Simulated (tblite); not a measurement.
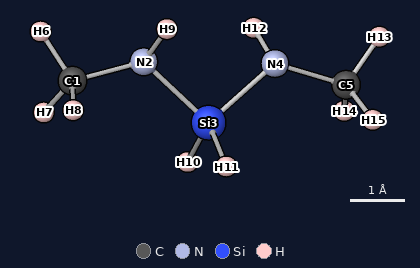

**Figure 1.** The input geometry (ball-and-stick view, seen at a tilt; atoms are numbered from 1 in the order of the input). Bond lengths as drawn: C–H 1.09 to 1.10 Å, C–N 1.44 to 1.46 Å, H–N 1.01 Å, H–Si 1.47 Å and N–Si 1.69 to 1.71 Å.

**C$_{2}$H$_{10}$N$_{2}$Si: geometry relaxation (part 1 of 2)**

System: C$_{2}$H$_{10}$N$_{2}$Si, SMILES CN[SiH2]NC.
Method: GFN2-xTB geometry optimisation, gas phase (tblite 0.8.0).

**Input file**
```
{"job": {"kind": "relax", "xc": "GFN2-xTB", "basis": "xTB"}, "charge": 0, "multiplicity": 1}
C     -2.666500     0.161500    -0.184700
N     -1.256200     0.384200    -0.382500
Si    -0.024500    -0.485400     0.421400
N      1.297500     0.330500    -0.245100
C      2.683700    -0.006100     0.052800
H     -3.243300     0.824800    -0.853300
H     -2.960900    -0.861700    -0.430900
H     -2.978000     0.387700     0.848500
H     -1.038700     1.360200    -0.217500
H     -0.040200    -1.890600    -0.011600
H     -0.114800    -0.249500     1.868700
H      1.154300     0.319700    -1.242300
H      3.336700     0.702700    -0.463500
H      2.943900    -1.014100    -0.299700
H      2.902700     0.080100     1.117800
```

The first line tells a small driver script what to run in tblite; the rest is the geometry in Å.

Command:
```bash
OMP_NUM_THREADS=1 python <driver script> task.json out
```

**The program's output**
```
step      E/eV     max force
  0    -461.92994    1.401
  1    -461.97745    0.453
  2    -461.99727    0.409
  3    -462.04374    0.573
  4    -462.07045    0.526
  5    -462.09550    0.293
  6    -462.11402    0.343
  7    -462.13446    0.377
  8    -462.15084    0.320
  9    -462.15908    0.169
 10    -462.16228    0.159
 11    -462.16524    0.154
 12    -462.16956    0.207
 13    -462.17470    0.198
 14    -462.17890    0.132
 15    -462.18181    0.130
 16    -462.18444    0.139
 17    -462.18703    0.172
 18    -462.18922    0.142
 19    -462.19055    0.086
 20    -462.19133    0.073
 21    -462.19219    0.093
 22    -462.19346    0.114
 23    -462.19509    0.121
 24    -462.19681    0.104
 25    -462.19844    0.109
 26    -462.20019    0.123
 27    -462.20229    0.128
 28    -462.20449    0.131
 29    -462.20629    0.095
 30    -462.20752    0.096
 31    -462.20852    0.099
 32    -462.20945    0.078
 33    -462.21012    0.066
 34    -462.21045    0.039
 35    -462.21063    0.031
 36    -462.21081    0.031
 37    -462.21101    0.036
 38    -462.21122    0.034
 39    -462.21140    0.042
 40    -462.21157    0.039
 41    -462.21176    0.035
 42    -462.21193    0.030
 43    -462.21206    0.031
 44    -462.21221    0.037
 45    -462.21246    0.053
 46    -462.21298    0.077
 47    -462.21402    0.108
 48    -462.21553    0.133
 49    -462.21708    0.121
 50    -462.21847    0.071
 51    -462.21886    0.066
 52    -462.21935    0.059
 53    -462.21959    0.048
 54    -462.21990    0.038
 55    -462.22004    0.030
 56    -462.22015    0.017
 57    -462.22020    0.018
 58    -462.22023    0.016
 59    -462.22028    0.020
 60    -462.22031    0.018
 61    -462.22034    0.010
 62    -462.22036    0.010
 63    -462.22038    0.012
 64    -462.22040    0.015
 65    -462.22042    0.013
 66    -462.22043    0.007
```

**Trajectory as extended XYZ (Å, eV, eV/Å), 32 of the 67 frames kept, from step=0 to step=66**
```
15
Properties=species:S:1:pos:R:3:forces:R:3 step=0 energy=-461.92994
C    -2.6665    0.1615   -0.1847   -0.4250   0.3810  -0.0900
N    -1.2562    0.3842   -0.3825   -0.4760   0.2380  -0.1650
Si   -0.0245   -0.4854    0.4214   -0.5820  -0.9290   0.7550
N     1.2975    0.3305   -0.2451    1.3780   0.2510  -0.0430
C     2.6837   -0.0061    0.0528   -0.0970   0.1820  -0.3620
H    -3.2433    0.8248   -0.8533    0.1930  -0.1670   0.1820
H    -2.9609   -0.8617   -0.4309    0.3370   0.0810   0.1430
H    -2.9780    0.3877    0.8485   -0.0330  -0.1860  -0.1570
H    -1.0387    1.3602   -0.2175   -0.2750   0.1770  -0.3450
H    -0.0402   -1.8906   -0.0116   -0.2390  -0.0440   0.2450
H    -0.1148   -0.2495    1.8687    0.2620  -0.2570   0.0430
H     1.1543    0.3197   -1.2423    0.2800   0.3440  -0.3280
H     3.3367    0.7027   -0.4635   -0.0020  -0.0120  -0.0050
H     2.9439   -1.0141   -0.2997    0.0070   0.0740   0.2140
H     2.9027    0.0801    1.1178   -0.3260  -0.1340  -0.0890
15
Properties=species:S:1:pos:R:3:forces:R:3 step=2 energy=-461.99727
C    -2.6779    0.1700   -0.1861    0.0000  -0.0110   0.0460
N    -1.2659    0.3886   -0.3852    0.0050   0.0120   0.0900
Si   -0.0346   -0.5024    0.4351    0.0570   0.1610  -0.1380
N     1.3191    0.3335   -0.2453   -0.2500  -0.1410  -0.0390
C     2.6872   -0.0027    0.0446    0.1280  -0.0170  -0.0200
H    -3.2400    0.8221   -0.8499   -0.1050   0.0970  -0.0780
H    -2.9501   -0.8587   -0.4263    0.2130   0.0330   0.0840
H    -2.9803    0.3822    0.8448   -0.1340  -0.0810   0.0310
H    -1.0477    1.3664   -0.2292   -0.2140   0.1180  -0.3120
H    -0.0485   -1.8944   -0.0039   -0.2360  -0.1860   0.1880
H    -0.1063   -0.2581    1.8726    0.2200  -0.2320   0.1760
H     1.1647    0.3312   -1.2494    0.2810   0.2970   0.0210
H     3.3386    0.7033   -0.4645    0.1610   0.0810  -0.0760
H     2.9452   -1.0127   -0.2932    0.1010  -0.0470   0.1050
H     2.8918    0.0758    1.1140   -0.2270  -0.0830  -0.0770
15
Properties=species:S:1:pos:R:3:forces:R:3 step=4 energy=-462.07045
C    -2.6922    0.1811   -0.1837    0.3580  -0.1680   0.0450
N    -1.2781    0.3972   -0.3781    0.1720   0.0950   0.2130
Si   -0.0417   -0.5075    0.4384    0.1600   0.3940  -0.3100
N     1.3236    0.3220   -0.2505   -0.1430  -0.1620  -0.2090
C     2.7036    0.0004    0.0310   -0.3160  -0.0730   0.1590
H    -3.2470    0.8281   -0.8533   -0.1890   0.0590  -0.0860
H    -2.9130   -0.8532   -0.4117   -0.0890  -0.2040  -0.0880
H    -2.9990    0.3665    0.8445   -0.1820   0.0980   0.1870
H    -1.0831    1.3877   -0.2802   -0.0060  -0.0140  -0.2040
H    -0.0869   -1.9189    0.0284   -0.2080   0.0280   0.1630
H    -0.0694   -0.2964    1.8956    0.1750  -0.1790  -0.0710
H     1.2088    0.3802   -1.2578   -0.0200   0.1870   0.0940
H     3.3580    0.7116   -0.4729    0.0360  -0.0430   0.0500
H     2.9589   -1.0165   -0.2737    0.1640  -0.0970  -0.1220
H     2.8531    0.0616    1.1022    0.0880   0.0800   0.1800
15
Properties=species:S:1:pos:R:3:forces:R:3 step=6 energy=-462.11402
C    -2.6886    0.1818   -0.1796   -0.0350  -0.0930   0.0570
N    -1.2796    0.4106   -0.3619   -0.0120   0.1040   0.0710
Si   -0.0386   -0.4947    0.4279    0.0420  -0.0210   0.0180
N     1.3245    0.3062   -0.2661    0.1510   0.0120  -0.1290
C     2.7010   -0.0023    0.0292   -0.0380  -0.1190   0.1270
H    -3.2594    0.8307   -0.8562    0.0560  -0.2250   0.1410
H    -2.8907   -0.8606   -0.4064   -0.1210  -0.0700  -0.0870
H    -3.0226    0.3605    0.8520   -0.0280   0.0760  -0.0630
H    -1.1082    1.4052   -0.3310    0.1430   0.0810  -0.0990
H    -0.1291   -1.9315    0.0633   -0.1580   0.2540   0.1090
H    -0.0301   -0.3362    1.9048    0.1510  -0.0850  -0.2610
H     1.2384    0.4290   -1.2632   -0.1800   0.1240  -0.1290
H     3.3704    0.7114   -0.4726   -0.1800  -0.1950   0.2170
H     2.9784   -1.0226   -0.2665    0.0660   0.0480  -0.1090
H     2.8299    0.0566    1.1045    0.1430   0.1080   0.1370
15
Properties=species:S:1:pos:R:3:forces:R:3 step=9 energy=-462.15908
C    -2.6869    0.1703   -0.1683   -0.1110   0.0300   0.0110
N    -1.2820    0.4354   -0.3360   -0.0940  -0.0190  -0.0420
Si   -0.0303   -0.4785    0.4142   -0.0840  -0.0530   0.0280
N     1.3343    0.2898   -0.2962    0.0280   0.0420   0.0540
C     2.6965   -0.0193    0.0427    0.1080  -0.0090  -0.0340
H    -3.2669    0.8064   -0.8451    0.0420  -0.1470   0.0170
H    -2.8827   -0.8750   -0.4100    0.0130   0.0720   0.0570
H    -3.0487    0.3622    0.8532    0.0710  -0.0600  -0.0530
H    -1.1158    1.4297   -0.3933    0.0720  -0.0070   0.0150
H    -0.1918   -1.9139    0.1087   -0.1040   0.1040  -0.0830
H     0.0295   -0.3840    1.8843    0.1360   0.0860  -0.0510
H     1.2471    0.4923   -1.2808   -0.0440  -0.0010  -0.0290
H     3.3650    0.6915   -0.4464    0.0330   0.0450   0.0920
H     3.0051   -1.0256   -0.2707   -0.0500  -0.0220   0.0690
H     2.8232    0.0625    1.1219   -0.0150  -0.0600  -0.0490
15
Properties=species:S:1:pos:R:3:forces:R:3 step=11 energy=-462.16524
C    -2.6908    0.1693   -0.1661    0.0750  -0.0150  -0.0020
N    -1.2865    0.4370   -0.3356    0.0330  -0.0190  -0.0320
Si   -0.0334   -0.4779    0.4130    0.0180   0.1040  -0.0680
N     1.3362    0.2907   -0.2970   -0.0510   0.0050   0.0160
C     2.7001   -0.0220    0.0434   -0.0600   0.0260  -0.0130
H    -3.2663    0.7953   -0.8438   -0.0970   0.0170  -0.1050
H    -2.8831   -0.8735   -0.4078    0.0080  -0.0440   0.0490
H    -3.0470    0.3599    0.8513   -0.0030  -0.0230   0.0900
H    -1.1106    1.4304   -0.3972    0.0050  -0.0480   0.0200
H    -0.2042   -1.9047    0.1069   -0.1100  -0.0120  -0.1070
H     0.0434   -0.3821    1.8778    0.1190   0.0900   0.0250
H     1.2433    0.4971   -1.2831    0.0090  -0.0330   0.0790
H     3.3661    0.6919   -0.4374    0.0990   0.0770   0.0190
H     3.0048   -1.0276   -0.2683   -0.0200  -0.0560   0.0360
H     2.8236    0.0602    1.1219   -0.0240  -0.0720  -0.0070
15
Properties=species:S:1:pos:R:3:forces:R:3 step=13 energy=-462.17470
C    -2.6944    0.1679   -0.1629    0.1260  -0.0390  -0.0300
N    -1.2928    0.4392   -0.3385    0.1300   0.0020  -0.0300
Si   -0.0379   -0.4709    0.4077    0.1280   0.0820  -0.0350
N     1.3380    0.2934   -0.2972   -0.0250  -0.0040  -0.0320
C     2.7035   -0.0241    0.0422   -0.1340   0.0310   0.0460
H    -3.2735    0.7763   -0.8499   -0.1420   0.1100  -0.0830
H    -2.8804   -0.8749   -0.3981    0.0130  -0.1550   0.0310
H    -3.0451    0.3528    0.8552   -0.0470   0.0540   0.1130
H    -1.1036    1.4297   -0.4056   -0.0850  -0.0170   0.0140
H    -0.2393   -1.8902    0.0960   -0.0850  -0.0520  -0.0950
H     0.0819   -0.3728    1.8692    0.0660   0.0770   0.0310
H     1.2401    0.5059   -1.2818    0.0530  -0.0370   0.0780
H     3.3768    0.6984   -0.4195    0.0330  -0.0310  -0.0240
H     3.0028   -1.0350   -0.2596    0.0000   0.0230  -0.0550
H     2.8193    0.0484    1.1209   -0.0300  -0.0430   0.0710
15
Properties=species:S:1:pos:R:3:forces:R:3 step=15 energy=-462.18181
C    -2.6939    0.1649   -0.1612   -0.0020  -0.0320  -0.0260
N    -1.2931    0.4428   -0.3412    0.0320  -0.0160  -0.0180
Si   -0.0352   -0.4626    0.4024    0.0480  -0.0630   0.0380
N     1.3402    0.2947   -0.3004    0.0350   0.0200   0.0020
C     2.7019   -0.0254    0.0441   -0.0080  -0.0010   0.0670
H    -3.2861    0.7629   -0.8566   -0.0060   0.0160   0.0700
H    -2.8747   -0.8841   -0.3873    0.0440  -0.0600   0.0380
H    -3.0471    0.3492    0.8622    0.0150   0.0680  -0.0600
H    -1.1044    1.4314   -0.4175   -0.1070   0.0380   0.0160
H    -0.2790   -1.8791    0.0853   -0.0250   0.0150  -0.0570
H     0.1235   -0.3645    1.8623    0.0190   0.0600  -0.0050
H     1.2426    0.5172   -1.2798    0.0670  -0.0180  -0.0390
H     3.3868    0.6999   -0.4036   -0.0530  -0.1040  -0.0120
H     3.0026   -1.0391   -0.2551   -0.0150   0.0920  -0.0910
H     2.8116    0.0357    1.1245   -0.0440  -0.0160   0.0760
15
Properties=species:S:1:pos:R:3:forces:R:3 step=17 energy=-462.18703
C    -2.6918    0.1602   -0.1624   -0.0550  -0.0110   0.0120
N    -1.2898    0.4430   -0.3445   -0.0830  -0.0120   0.0010
Si   -0.0297   -0.4611    0.4011   -0.0840  -0.0490   0.0090
N     1.3425    0.2972   -0.3015    0.0150   0.0320   0.0290
C     2.6990   -0.0259    0.0507    0.0710  -0.0280   0.0240
H    -3.2942    0.7580   -0.8560    0.1010  -0.0870   0.1080
H    -2.8689   -0.8944   -0.3783    0.0460   0.0520   0.0360
H    -3.0467    0.3531    0.8623    0.0630   0.0310  -0.1270
H    -1.1132    1.4339   -0.4207   -0.0660   0.0240   0.0230
H    -0.3014   -1.8724    0.0731    0.0220   0.0460  -0.0150
H     0.1465   -0.3534    1.8588   -0.0030   0.0290  -0.0180
H     1.2491    0.5198   -1.2802    0.0650  -0.0090  -0.0780
H     3.3889    0.6935   -0.3965   -0.0340  -0.0310   0.0200
H     3.0008   -1.0347   -0.2603   -0.0190   0.0270  -0.0510
H     2.8045    0.0273    1.1327   -0.0380  -0.0130   0.0270
15
Properties=species:S:1:pos:R:3:forces:R:3 step=19 energy=-462.19055
C    -2.6911    0.1555   -0.1630    0.0060  -0.0090   0.0290
N    -1.2907    0.4415   -0.3483   -0.0460   0.0200   0.0040
Si   -0.0298   -0.4611    0.3998   -0.0550   0.0540  -0.0380
N     1.3436    0.3019   -0.3000   -0.0170   0.0100  -0.0050
C     2.6987   -0.0271    0.0569    0.0000  -0.0190  -0.0160
H    -3.2953    0.7509   -0.8514    0.0480  -0.0600  -0.0030
H    -2.8636   -0.8999   -0.3697    0.0160   0.0170   0.0170
H    -3.0415    0.3585    0.8570    0.0230   0.0160   0.0050
H    -1.1225    1.4347   -0.4172   -0.0350   0.0080   0.0190
H    -0.3136   -1.8652    0.0595    0.0380   0.0160   0.0150
H     0.1602   -0.3397    1.8552   -0.0280  -0.0080  -0.0290
H     1.2564    0.5164   -1.2826    0.0580  -0.0170  -0.0170
H     3.3890    0.6885   -0.3906    0.0130   0.0440   0.0410
H     2.9969   -1.0306   -0.2676   -0.0040  -0.0490  -0.0080
H     2.7986    0.0198    1.1401   -0.0160  -0.0230  -0.0140
15
Properties=species:S:1:pos:R:3:forces:R:3 step=21 energy=-462.19219
C    -2.6908    0.1529   -0.1610    0.0240  -0.0060   0.0180
N    -1.2942    0.4428   -0.3498    0.0320   0.0330  -0.0110
Si   -0.0333   -0.4575    0.3969    0.0410   0.0520  -0.0290
N     1.3437    0.3045   -0.3002    0.0070  -0.0070  -0.0330
C     2.6988   -0.0291    0.0584   -0.0400  -0.0050  -0.0140
H    -3.2931    0.7430   -0.8502   -0.0360  -0.0020  -0.0730
H    -2.8600   -0.9015   -0.3644    0.0000  -0.0500   0.0180
H    -3.0381    0.3615    0.8557   -0.0190   0.0150   0.0900
H    -1.1287    1.4362   -0.4155   -0.0280   0.0330   0.0110
H    -0.3178   -1.8604    0.0551    0.0350   0.0040   0.0170
H     0.1658   -0.3348    1.8512   -0.0430  -0.0140  -0.0290
H     1.2635    0.5148   -1.2850    0.0340  -0.0180   0.0060
H     3.3902    0.6893   -0.3843    0.0050   0.0230   0.0450
H     2.9950   -1.0323   -0.2707   -0.0050  -0.0230   0.0030
H     2.7946    0.0146    1.1421   -0.0070  -0.0340  -0.0200
15
Properties=species:S:1:pos:R:3:forces:R:3 step=23 energy=-462.19509
C    -2.6898    0.1480   -0.1554   -0.0170   0.0200  -0.0120
N    -1.2989    0.4496   -0.3524    0.0630   0.0300  -0.0210
Si   -0.0362   -0.4470    0.3887    0.1150  -0.0190  -0.0040
N     1.3455    0.3082   -0.3048    0.0590  -0.0110  -0.0480
C     2.6967   -0.0339    0.0599   -0.0080   0.0070   0.0060
H    -3.2916    0.7269   -0.8531   -0.1010   0.0120  -0.0660
H    -2.8514   -0.9087   -0.3522   -0.0030  -0.0530   0.0520
H    -3.0345    0.3684    0.8601   -0.0370  -0.0140   0.0640
H    -1.1451    1.4441   -0.4143    0.0020   0.0670   0.0050
H    -0.3238   -1.8511    0.0514    0.0350   0.0110   0.0100
H     0.1734   -0.3301    1.8410   -0.0540  -0.0030  -0.0050
H     1.2822    0.5133   -1.2909   -0.0300  -0.0050  -0.0280
H     3.3923    0.6917   -0.3679   -0.0110  -0.0350   0.0390
H     2.9922   -1.0369   -0.2764   -0.0090   0.0450   0.0150
H     2.7848    0.0014    1.1443   -0.0050  -0.0530  -0.0060
15
Properties=species:S:1:pos:R:3:forces:R:3 step=26 energy=-462.20019
C    -2.6894    0.1415   -0.1475   -0.0170   0.0270  -0.0280
N    -1.3019    0.4654   -0.3591   -0.0420   0.0130   0.0220
Si   -0.0297   -0.4297    0.3720   -0.0360  -0.0040  -0.0080
N     1.3549    0.3148   -0.3191    0.0120   0.0140  -0.0280
C     2.6936   -0.0419    0.0647    0.0560   0.0040   0.0180
H    -3.3007    0.6971   -0.8631   -0.0530  -0.0610   0.0730
H    -2.8357   -0.9249   -0.3215    0.0250   0.0750   0.0740
H    -3.0310    0.3791    0.8708   -0.0100  -0.0410  -0.1160
H    -1.1746    1.4657   -0.4084    0.0550  -0.0020   0.0060
H    -0.3258   -1.8333    0.0444    0.0370  -0.0080  -0.0160
H     0.1763   -0.3198    1.8233   -0.0340   0.0160   0.0340
H     1.3114    0.5079   -1.3074   -0.0700   0.0190  -0.0720
H     3.3958    0.6913   -0.3341    0.0630  -0.0270   0.0050
H     2.9861   -1.0392   -0.2865    0.0350   0.0210  -0.0010
H     2.7662   -0.0303    1.1494   -0.0230  -0.0470   0.0370
15
Properties=species:S:1:pos:R:3:forces:R:3 step=28 energy=-462.20449
C    -2.6901    0.1400   -0.1450    0.0290  -0.0120   0.0020
N    -1.3050    0.4782   -0.3638   -0.0600   0.0050   0.0330
Si   -0.0244   -0.4171    0.3589   -0.1150   0.0620  -0.0010
N     1.3640    0.3214   -0.3327   -0.0650   0.0080   0.0000
C     2.6951   -0.0465    0.0695   -0.0030  -0.0010  -0.0100
H    -3.3161    0.6708   -0.8673   -0.0070  -0.0510   0.0900
H    -2.8239   -0.9316   -0.2909    0.0460   0.0510   0.0080
H    -3.0296    0.3830    0.8713   -0.0260   0.0250  -0.0870
H    -1.1882    1.4816   -0.3992    0.0560  -0.0540  -0.0030
H    -0.3187   -1.8206    0.0351    0.0310  -0.0280  -0.0300
H     0.1697   -0.3077    1.8132   -0.0130   0.0190   0.0120
H     1.3227    0.5013   -1.3253   -0.0160   0.0130   0.0030
H     3.4045    0.6887   -0.3078    0.1070   0.0030   0.0030
H     2.9835   -1.0382   -0.2934    0.0800  -0.0400  -0.0310
H     2.7520   -0.0595    1.1555   -0.0450  -0.0010   0.0100
15
Properties=species:S:1:pos:R:3:forces:R:3 step=30 energy=-462.20752
C    -2.6898    0.1384   -0.1428    0.0080  -0.0200   0.0280
N    -1.3106    0.4878   -0.3658    0.0000   0.0010  -0.0030
Si   -0.0265   -0.4053    0.3498   -0.0200   0.0150   0.0160
N     1.3678    0.3263   -0.3424   -0.0290  -0.0200   0.0190
C     2.6961   -0.0499    0.0719   -0.0340  -0.0090  -0.0320
H    -3.3282    0.6484   -0.8656   -0.0160  -0.0010   0.0110
H    -2.8120   -0.9344   -0.2682    0.0470  -0.0410  -0.0380
H    -3.0305    0.3877    0.8676   -0.0530   0.0720   0.0360
H    -1.1949    1.4909   -0.3934    0.0300  -0.0210  -0.0170
H    -0.3129   -1.8124    0.0266    0.0220   0.0000  -0.0260
H     0.1654   -0.2978    1.8060   -0.0120   0.0220  -0.0110
H     1.3302    0.4980   -1.3380    0.0100   0.0060   0.0640
H     3.4168    0.6863   -0.2875    0.0370  -0.0260   0.0280
H     2.9864   -1.0392   -0.2999    0.0590  -0.0040  -0.0250
H     2.7385   -0.0810    1.1598   -0.0480   0.0260  -0.0510
15
Properties=species:S:1:pos:R:3:forces:R:3 step=32 energy=-462.20945
C    -2.6897    0.1358   -0.1390   -0.0380   0.0030   0.0250
N    -1.3149    0.4940   -0.3668    0.0220  -0.0070  -0.0150
Si   -0.0299   -0.3971    0.3451    0.0580  -0.0510   0.0140
N     1.3687    0.3278   -0.3469    0.0380  -0.0250   0.0170
C     2.6949   -0.0532    0.0714    0.0070  -0.0180  -0.0140
H    -3.3360    0.6334   -0.8628   -0.0110   0.0050  -0.0310
H    -2.7999   -0.9391   -0.2562    0.0270  -0.0320  -0.0170
H    -3.0350    0.3961    0.8670   -0.0320   0.0360   0.0560
H    -1.1989    1.4963   -0.3927    0.0070   0.0140  -0.0250
H    -0.3093   -1.8069    0.0202    0.0140   0.0250  -0.0180
H     0.1635   -0.2908    1.8007   -0.0140   0.0230  -0.0020
H     1.3377    0.4979   -1.3424   -0.0130   0.0140   0.0360
H     3.4266    0.6826   -0.2724   -0.0440  -0.0330   0.0270
H     2.9926   -1.0400   -0.3063    0.0070   0.0310  -0.0080
H     2.7253   -0.0927    1.1593   -0.0260   0.0130  -0.0470
15
Properties=species:S:1:pos:R:3:forces:R:3 step=34 energy=-462.21045
C    -2.6910    0.1346   -0.1356   -0.0150   0.0130   0.0060
N    -1.3163    0.4968   -0.3677    0.0000  -0.0100   0.0100
Si   -0.0290   -0.3945    0.3427    0.0210  -0.0220   0.0010
N     1.3707    0.3273   -0.3487    0.0240  -0.0090   0.0020
C     2.6945   -0.0561    0.0706    0.0220  -0.0150   0.0080
H    -3.3412    0.6251   -0.8628    0.0180  -0.0130  -0.0140
H    -2.7917   -0.9429   -0.2501    0.0030   0.0230   0.0150
H    -3.0393    0.4026    0.8693    0.0010  -0.0040   0.0050
H    -1.2005    1.4997   -0.3935   -0.0050  -0.0070  -0.0230
H    -0.3061   -1.8029    0.0153    0.0070   0.0050  -0.0160
H     0.1612   -0.2853    1.7979   -0.0090   0.0190   0.0080
H     1.3407    0.4986   -1.3431   -0.0180   0.0230   0.0010
H     3.4302    0.6791   -0.2626   -0.0380   0.0100   0.0020
H     2.9968   -1.0392   -0.3106   -0.0070  -0.0010  -0.0110
H     2.7165   -0.0990    1.1571   -0.0030  -0.0100   0.0060
```

Cost: the GFN2-xTB geometry optimisation behind this (15 atoms in its input) took 1.1 s of wall time on one thread of Intel Xeon at 2.5 GHz, with a peak memory of 0.18 GiB. The host was shared with other jobs, which can slow a run.
